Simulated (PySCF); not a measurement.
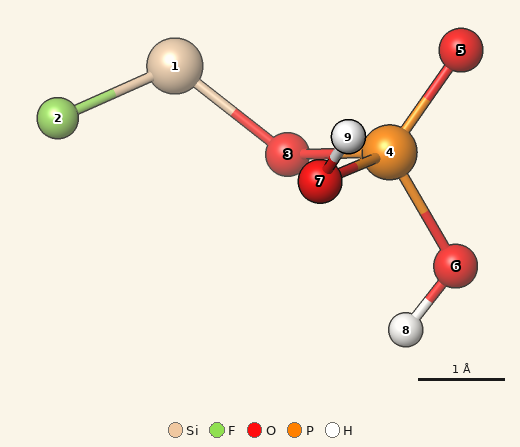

*The structure as given in the input (ball-and-stick view, seen at a tilt; atoms are numbered from 1 in the order of the input).*

Bond lengths as drawn: F–Si 1.63 Å, H–O 0.97 Å, O–P 1.47 to 1.62 Å and O–Si 1.69 Å.

## EPR calculation of SiPH₂O₄F

The run: EPR calculation of SiPH₂O₄F, multiplicity 3. Method and program: UKS BHandHLYP, IGLO-III on F O P Si, pcH-1 on H, non-relativistic, mean-field spin-orbit, GIAO (PySCF 2.14.0).

### Input file
```
{"job": {"kind": "epr", "xc": "BHandHLYP"}, "charge": 0, "multiplicity": 3}
Si     1.651141     0.239554    -1.665747
F      0.912710     1.031024    -2.883054
O      0.623303    -0.676042    -0.692047
P      0.033555    -0.248583     0.759088
O      0.992988    -0.023911     1.846242
O     -0.999257    -1.438199     1.014327
O     -0.860076     1.030817     0.352604
H     -1.528805    -1.660663     0.237713
H     -0.781276     1.722873     1.022330
```

The first line tells a small driver script what to run in PySCF; the rest is the geometry in Å.

Hardware: 1 CPU thread, shared host.

Launch command:
```bash
OMP_NUM_THREADS=1 python <driver script> task.json out
```

### What the program printed
```
UKS, coarse grid
  cycle   1  E = -1032.61005721  |g| = 9.22e-01
  cycle   2  E = -1032.48508416  |g| = 1.14e+00
  cycle   3  E = -1032.90527346  |g| = 1.17e-01
  cycle   4  E = -1032.90927435  |g| = 5.65e-02
  cycle   5  E = -1032.91047432  |g| = 9.91e-03
  cycle   6  E = -1032.91053590  |g| = 5.76e-03
  cycle   7  E = -1032.91055320  |g| = 1.68e-03
  cycle   8  E = -1032.91055739  |g| = 6.28e-04
UKS, final grid
  cycle   1  E = -1032.91051035  |g| = 4.42e-04
  cycle   2  E = -1032.91051046  |g| = 4.95e-04
  cycle   3  E = -1032.91051055  |g| = 1.17e-04
  cycle   4  E = -1032.91051058  |g| = 6.28e-05
  cycle   5  E = -1032.91051059  |g| = 1.42e-05
E = -1032.91051059 Eh   <S^2> = 2.0027 (exact 2.0000)
g shifts (ppm)      1          2          3
  rmc          -197       -197       -197
  gc             52         27         55
  oz_so       -3106      -1822       -498
  total       -3251      -1992       -640
hyperfine (MHz)  atom isotope    a_iso     a_fc   dipolar eigenvalues
    0  29Si   -1038.39   -1040.02    -92.03     13.06     78.97
    1   19F     235.02     233.96   -144.69     23.91    120.79
    2   17O     -47.76     -47.74    -16.92      4.27     12.65
    3   31P      38.98      39.06     -4.02     -3.34      7.36
    4   17O      -0.37      -0.36     -0.42      0.19      0.23
    5   17O      -0.44      -0.44     -1.65      0.80      0.85
    6   17O      -0.62      -0.62     -0.46     -0.01      0.47
    7    1H      -0.22      -0.22     -1.37     -0.71      2.08
    8    1H       0.55       0.55     -1.24     -1.06      2.31
zero-field splitting (cm-1)  D = -0.1918  E = -0.0152  (spin-spin -0.2794, spin-orbit 0.0878)
```

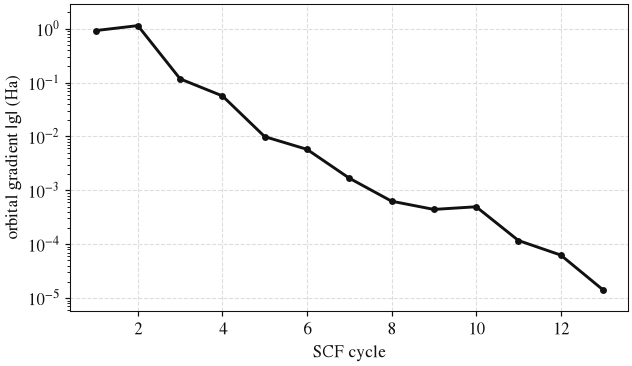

*Convergence of the self-consistent field: orbital gradient |g| against the SCF cycle.*

All cycles printed in the log are drawn one after another.

### Key numbers

| quantity | value |
| --- | --- |
| outcome | converged |
| total energy | −1032.910511 hartree |
| ⟨S²⟩ | 2.003 |
| isotropic g | 2.0004 |
| wall time | 2 min |
| peak memory | 1 GiB |

Hardware: one thread of Arm Neoverse V2. The machine was shared with other jobs.
